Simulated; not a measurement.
# What SrHfO3 (model cell, started as cubic perovskite with Hf in the octahedra) distorts into, part 3 of 3

Which phase does SrHfO3 (model cell, started as cubic perovskite with Hf in the octahedra) fall into along its unstable mode, and how much energy does it gain?

DFT PBEsol, scalar-relativistic, plane waves, PAW; PAW set soft_1.

So far. Step 5 (Energy along the mode, all amplitudes (two of the runs …): The lowest of the steps tried is at 0.45 Å, 31.3 meV/atom below the parent; the bottom of the well need not coincide with a step. Step 7 (The new phase in its own primitive cell): The largest force component left is 0.16 meV/Å and the pressure is -0.004 GPa, within the tolerances set. The cell now holds 13.51 Å³/atom. The relaxed cell has a = 5.715, c = 8.272 Å (conventional setting).

The structure was built from a prototype and need not be the compound's stable phase.

## 8. Modes of the new phase, k-mesh 6×6×6

A relaxed structure may still be a saddle point, so its zone-centre modes are computed. The response to a homogeneous field gives the Born charges and the dielectric tensor.

The input, input.yaml:

```yaml
crystal:
  lattice:
    - [-2.8574654413, 2.8574654413, 4.136156204]
    - [2.8574654413, -2.8574654413, 4.136156204]
    - [2.8574654413, 2.8574654413, -4.136156204]
  atoms:
    - { symbol: Sr, position: [0.75, 0.25, 0.5] }
    - { symbol: Sr, position: [0.25, 0.75, 0.5] }
    - { symbol: Hf, position: [0.0, 0.0, 0.0] }
    - { symbol: Hf, position: [0.5, 0.5, 0.0] }
    - { symbol: O, position: [0.6925374224, 0.1925374224, 0.8850748448] }
    - { symbol: O, position: [0.3074625776, 0.8074625776, 0.1149251552] }
    - { symbol: O, position: [0.75, 0.75, 0.0] }
    - { symbol: O, position: [0.25, 0.25, 0.0] }
    - { symbol: O, position: [0.1925374224, 0.3074625776, 0.5] }
    - { symbol: O, position: [0.8074625776, 0.6925374224, 0.5] }
kpoints:
  mp_grid: { grid: [6, 6, 6] }
hamiltonian:
  xc: pbesol
  pseudopotentials: { kind: paw, paw: { folder: soft_1 }, xc_functional: pbe }
scf:
  occupations: { method: fixed }
output:
  eigenvalues: true
phonons:
  method: dfpt
  dielectric: true
  rigid_motions: translations
```

On the command line:

```
$ dft run input.yaml --threads 4 --pin off --max-ram 16384MiB --backend cpu --events-out ev --progress --plain --runs-dir out
```

Numbers of over 12 decimals in the logs are rounded to 6 here.

What it wrote:

```text
[...]
Crystal: 10 atoms, lattice volume = 135.089 Å³
Basis set: ecut = 420 eV, 2677 PW (Γ), exchange–correlation on 80×80×80 points (8 copies of the dense FFT grid, shifted against one another)
Bands: 65, of which v1, the nominal top of the filled ones, is band 54 counted from 1 (53 counted from 0)
Symmetry: 16 space group operations
k-points: 112 of 216 (irreducible under 1 space group operation, time reversal used)
[...]
SCF iter   1: F=—  HF=-41568.319386 eV  |F-HF|=—  |Δ(HF+E_count)|=         —  Δρ=9.20e-2  dr2=9.15e0  ethr=3.10e-3  ⟨swp⟩=5.3  Hψ=25191  notcnv=0  defer=819
[...]
SCF iter  13: F=-41565.943444 eV  HF=-41565.943444 eV  |F-HF|=7.28e-11  |Δ(HF+E_count)|=    0.00e0  Δρ=2.74e-7  dr2=7.94e-11  ethr=1.00e-12  ⟨swp⟩=19.6  Hψ=58703  notcnv=0
SCF 1 converged in 13 iterations: F = -41565.943444 eV  dr2 = 7.94e-11
[...]
NSCF: frozen V_eff on 4 k-points
DFPT response loops at Γ: preconditioner auto → none (the input reference at scf.mixing.eps_inf says where Resta's filter doesn't serve); β = 0.50; Broyden in place of MSR1
SCF converged after 13 iterations
Free energy (F): -41565.943444 eV
[...]
Internal energy: -41565.943444 eV  (E = F + TS)
E sigma→0 (E₀):  -41565.943444 eV
Fermi energy:    10.374405 eV
[...]
--- Band table (eV; the first three rows and the last of 112) ---
  k-point 0: bands = [... 50 lower, 10.2581, 10.3006, 10.3744, 10.3744, 14.4677, 14.4677, 14.8708, 15.3724, ... 7 higher]
  k-point 1: bands = [... 50 lower, 10.0816, 10.2010, 10.2422, 10.3199, 14.5448, 14.9896, 15.3741, 15.9381, ... 7 higher]
  k-point 2: bands = [... 50 lower, 9.8526, 10.1047, 10.1376, 10.3413, 14.7268, 16.0045, 16.2160, 16.6506, ... 7 higher]
  k-point 111: bands = [... 50 lower, 9.5665, 10.1799, 10.3143, 10.3143, 15.2441, 16.3317, 16.3317, 16.8612, ... 7 higher]
--- Phonons (Γ-DFPT): 8 representative perturbations + reference, on 112 of 216 k-points (Σ response iterations 37) ---
  k mesh reduced under 1 symmetry operation, with k and −k counted as one. Each operation leaves every solved perturbation unchanged. A smaller set is not considered because the run solves the response to a homogeneous field
  ASR residual: 2.031e-4 → 0.000e0 eV/Å²; symmetrization residual: 1.835e-5 eV/Å²
  ASR residual per site (eV/Å²): 1.41e-4 1.41e-4 3.11e-5 3.11e-5 1.72e-4 1.72e-4 2.03e-4 2.03e-4 1.72e-4 1.72e-4
  Γ frequencies (cm⁻¹): -79.51 -79.51 0.00 0.00 0.00 97.98 97.98 130.54 130.54 137.39 144.92 176.16 176.16 202.97 202.97 215.32 226.04 249.89 259.41 259.41 260.40 380.93 380.93 407.45 527.52 527.52 558.79 593.85 601.14 816.61
  ε∞ (high-frequency dielectric tensor):
        4.436440     0.000000     0.000000
        0.000000     4.436440    -0.000000
       -0.000000    -0.000000     4.582622
  softest optical mode at Γ: -79.51 cm⁻¹; the repairs (sum rule, projections) moved no ω² at Γ by more than (3.58 cm⁻¹)²
  Born effective charges Z* (e; rows j = field, columns β = displacement):
    site 0:
         2.42397    0.00000   -0.00000
        -0.00000    2.42397    0.00000
         0.00000   -0.00000    2.74325
    site 1:
         2.42397    0.00000   -0.00000
        -0.00000    2.42397    0.00000
         0.00000   -0.00000    2.74325
    site 2:
         5.67010   -0.40012    0.00000
         0.40012    5.67010    0.00000
        -0.00000   -0.00000    5.75297
    site 3:
         5.67010    0.40012    0.00000
        -0.40012    5.67010    0.00000
        -0.00000   -0.00000    5.75297
    site 4:
        -3.14152    1.29247   -0.00000
         1.29247   -3.14152   -0.00000
         0.00000   -0.00000   -1.95747
    site 5:
        -3.14152    1.29247    0.00000
         1.29247   -3.14152   -0.00000
         0.00000   -0.00000   -1.95747
    site 6:
        -1.81103    0.00000   -0.00000
        -0.00000   -1.81103   -0.00000
         0.00000   -0.00000   -4.58128
    site 7:
        -1.81103    0.00000   -0.00000
        -0.00000   -1.81103   -0.00000
         0.00000    0.00000   -4.58128
    site 8:
        -3.14152   -1.29247    0.00000
        -1.29247   -3.14152    0.00000
         0.00000   -0.00000   -1.95747
    site 9:
        -3.14152   -1.29247   -0.00000
        -1.29247   -3.14152   -0.00000
         0.00000   -0.00000   -1.95747
  Z* charge neutrality: 7.251e-5 e pre-enforcement
  k-mesh period / interband length: 34.3 Å / 1.55 Å = 22.15 at k = (0.0000, 0.0000, 0.0000), direct gap 4.093 eV — 14 or more, which is no proof of convergence
  optical modes at Γ without the LO–TO term, one row a degenerate level:
      ω (cm⁻¹)  modes    IR ((D/Å)²/amu)
        -79.51      2             0.0000
         97.98      2            29.2797
        130.54      2             0.0000
        137.39      1             0.0000
        144.92      1             4.0886
        176.16      2            42.5003
        202.97      2             0.2542
[...]
optical modes at Γ + LO–TO along q̂ = [1.0000, 0.0000, 0.0000]:
      ω (cm⁻¹)  modes    IR ((D/Å)²/amu)
[...]
optical modes at Γ + LO–TO along q̂ = [0.0000, 1.0000, 0.0000]:
      ω (cm⁻¹)  modes    IR ((D/Å)²/amu)
[...]
optical modes at Γ + LO–TO along q̂ = [0.0000, 0.0000, 1.0000]:
      ω (cm⁻¹)  modes    IR ((D/Å)²/amu)
[...]
226.04      1             0.0000
        249.89      1             0.0000
        259.41      2            36.1247
        260.40      1             0.0000
        380.93      2             0.0000
        396.16      1            13.5851
        407.45      1             0.0000
        527.52      2            66.7756
        593.85      1             0.0000
        601.14      1             0.0000
        726.62      1            81.5211
        816.61      1             0.0000
```

It took 9.8 min on 4 threads of Arm Neoverse V1, shared host; peak memory 3.8 GiB.

Numbers from this step:

```yaml
sum_rule_residual_before_enforcement: 2.03e-4 eV/Å²
miss_of_the_charge_sum_rule: 7.25e-5 e
point_group: 4/mmm
highest_optical_mode_at_the_zone_centre_no_lo_to_term: 816.6 cm⁻¹
lowest_optical_zone_centre_mode: -79.51 cm⁻¹
mean_high_frequency_dielectric_constant: 4.485
largest_born_charge_third_of_the_trace: 5.698 e
top_of_the_zone_centre_spectrum_with_the_field: 816.6 cm⁻¹
```

Without the LO-TO term. Patterns of degenerate modes are one choice out of their space. Modes at Γ, with each element's share of the kinetic energy (negative means imaginary):

```
mode  frequency (cm⁻¹)  symmetry  Sr %  Hf %  O %
   1             -79.5        Eg    14     0   86
   2             -79.5        Eg    14     0   86
   3               0.0  acoustic    28    57   15
   4               0.0  acoustic    28    57   15
   5               0.0  acoustic    28    57   15
   6              98.0        Eu    60     9   31
   7              98.0        Eu    60     9   31
   8             130.5        Eg    85     0   15
   9             130.5        Eg    85     0   15
  10             137.4       B2g   100     0    0
  11             144.9       A2u    72    23    5
  12             176.2        Eu     7    55   37
  13             176.2        Eu     7    55   37
  14             203.0        Eu     4    35   61
  15             203.0        Eu     4    35   61
  16             215.3       A2u     0    19   81
  17             226.0       A1u     0   100    0
  18             249.9       B1u     0     0  100
  19             259.4        Eu     0    42   57
  20             259.4        Eu     0    42   57
  21             260.4       A1g     0     0  100
  22             380.9        Eg     1     0   99
  23             380.9        Eg     1     0   99
  24             407.4       B2g     0     0  100
  25             527.5        Eu     0     1   99
  26             527.5        Eu     0     1   99
  27             558.8       A2u     0     1   99
  28             593.9       B1g     0     0  100
  29             601.1       A2g     0     0  100
  30             816.6       A2g     0     0  100
```

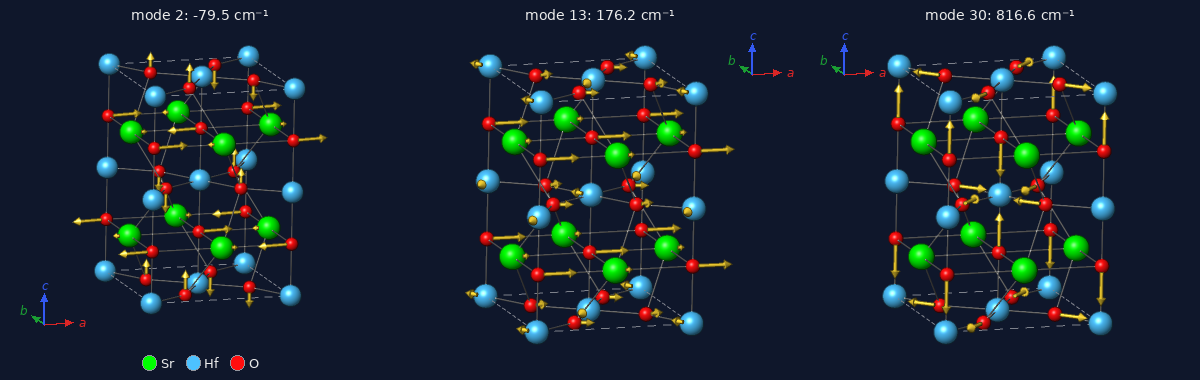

Displacement patterns of modes 2, 13 and 30 at Γ; arrows are exaggerated. Some periodic images of atoms are drawn too.

Optical modes at the zone centre, without and with the macroscopic field of the longitudinal modes; each column is sorted by frequency, so a row need not hold one and the same mode. Modes with and without the field, by row:

```
rank among optical modes  no field (cm⁻¹)  q along (1, 0, 0) (cm⁻¹)  q along (0, 0, 1) (cm⁻¹)
                       1            -79.5                     -79.5                     -79.5
                       2            -79.5                     -79.5                     -79.5
                       3               98                        98                        98
                       4               98                     127.5                        98
                       5            130.5                     130.5                     130.5
                       6            130.5                     130.5                     130.5
                       7            137.4                     137.4                     137.4
                       8            144.9                     144.9                       150
                       9            176.2                     176.2                     176.2
                      10            176.2                     202.8                     176.2
                      11              203                       203                       203
                      12              203                     215.3                       203
                      13            215.3                       224                       226
                      14              226                       226                     249.9
                      15            249.9                     249.9                     259.4
                      16            259.4                     259.4                     259.4
                      17            259.4                     260.4                     260.4
                      18            260.4                     380.2                     380.9
                      19            380.9                     380.9                     380.9
                      20            380.9                     380.9                     396.2
                      21            407.4                     407.4                     407.4
                      22            527.5                     527.5                     527.5
                      23            527.5                     558.8                     527.5
                      24            558.8                     593.9                     593.9
                      25            593.9                     601.1                     601.1
                      26            601.1                     697.5                     726.6
                      27            816.6                     816.6                     816.6
```

Born charge (rows field, columns displacement) (e), principal values of the symmetric part by kind of site:

```
atom  atoms with these values    low  middle   high   mean
 Sr1                        2   2.42    2.42   2.74   2.53
 Hf3                        2   5.67    5.67   5.75   5.70
  O5                        4  -4.43   -1.96  -1.85  -2.75
  O7                        2  -4.58   -1.81  -1.81  -2.73
```

In full for O5:

```
-3.14  1.29  0.00
 1.29 -3.14  0.00
 0.00  0.00 -1.96
```

High-frequency dielectric tensor:

```
4.44 0.00 0.00
0.00 4.44 0.00
0.00 0.00 4.58
```

Transverse modes; imaginary modes are left out. Infrared lines, with heights relative to the strongest:

```
position (cm⁻¹)  relative intensity
             98                  44
            130                 0.0
            137                 0.0
            145                 6.1
            176                  64
            203                 0.4
            215                  82
            226                 0.0
            250                 0.0
            259                  54
            260                 0.0
            381                 0.0
            407                 0.0
            528                 100
            559                  54
            594                 0.0
            601                 0.0
            817                 0.0
```

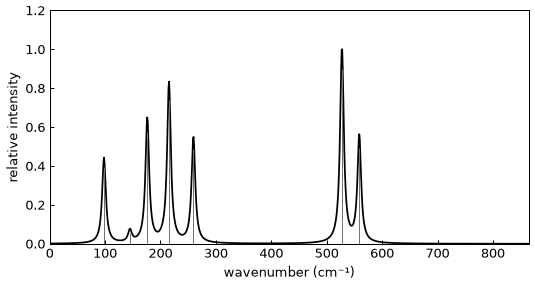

The infrared spectrum, broadened with Lorentzians of width 8 cm⁻¹; bars mark the lines.

Before it was imposed, the acoustic sum rule was missed by 2.0e-4 eV/Å² and the charge sum rule by 7.3e-5 e. Small misses are needed for a sound result but don't prove that mesh and cutoff are converged. The lowest optical mode is imaginary, 79.5i cm⁻¹, so the energy falls along it.

## 9. Results

```
unstable mode of the parent                                                      : q = (-0.5, -0.5, -0.5), 176i cm⁻¹
depth at the lowest point sampled                                                : 31.3 meV/atom
largest atomic shift at that point                                               : 0.45 Å
space group reached (within 0.01 Å)                                              : I4/mcm
energy gained over the parent (first relaxation, on the mesh of the frozen mode) : 38.2 meV/atom
volume per atom, phase reached                                                   : 13.5 Å³
gap on the k-mesh, phase reached                                                 : 4.09 eV
lowest optical zone-centre mode, phase reached                                   : -79.5 cm⁻¹
highest optical mode at the zone centre (no LO-TO term), phase reached           : 817 cm⁻¹
```

**Reading.** Along this mode the structure falls into I4/mcm, 38.2 meV/atom below the parent. At the parent's cell the well is 31.33 meV/atom deep on the steps tried, with its lowest point at a shift of 0.45 Å. Relaxing atoms and cell changes the gain by +6.89 meV/atom against the lowest step (energies at zero smearing). The new phase still has an imaginary mode at the zone centre of its cell, so it is a saddle point on the way to a lower structure. Of the 4 patterns followed to their end from this parent, this one ends 4.26 meV/atom above the lowest, Imma. Each path keeps the symmetry of its pattern, so a lower phase may lie along a pattern not tried. Spin-orbit coupling is left out, which can matter for the heavy elements here. The PAW files were made for PBE and serve the other functionals too. The starting cell was built on a prototype and not taken from a measurement, so the phase need not exist.

[Logs are printed without paths, hosts, clocks, repeated set-up lines and the standing remarks that a program may print on its own settings, such as how far it seeks lower states.]

[Hosts, paths, dates, database ids (printed as entryN), source tags and the programs' standing remarks are cut or masked in the printed files.]
